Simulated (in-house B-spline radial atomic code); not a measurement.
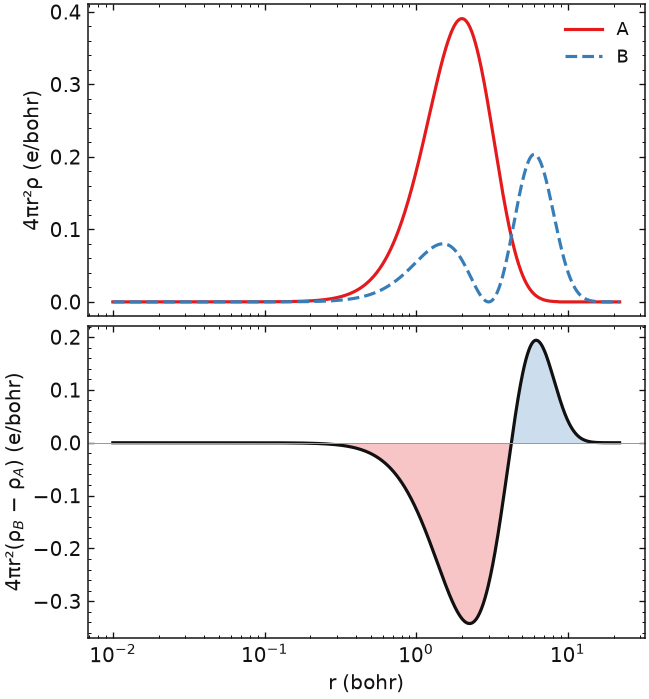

He⁺ (Z = 2, 1 electron) was computed in two configurations: 2p1 (open shells shared over both j by 2j + 1); 3p1 (open shells shared over both j by 2j + 1). All numbers are computed, not measured: Dirac-Hartree-Fock, average of configuration, Gaussian nucleus, basis-set limit (an in-house B-spline radial code).

The plot shows both radial densities and the radial density of run B less that of run A; on the logarithmic r axis, areas aren't charges.

Assign A and B and describe the change of the density.

A is 2p1 (open shells shared over both j by 2j + 1); B is 3p1 (open shells shared over both j by 2j + 1). B holds 0.77 electrons more than A where the difference is positive (most at r = 6.2 bohr) and 0.77 electrons fewer where it is negative (most at r = 2.2 bohr), with no net change. The energy of B less that of A is 7.56 eV.

Run times: of two timed runs behind this, the shorter took 0.14 s of wall time and the longer 0.23 s, on one thread (processor not recorded).
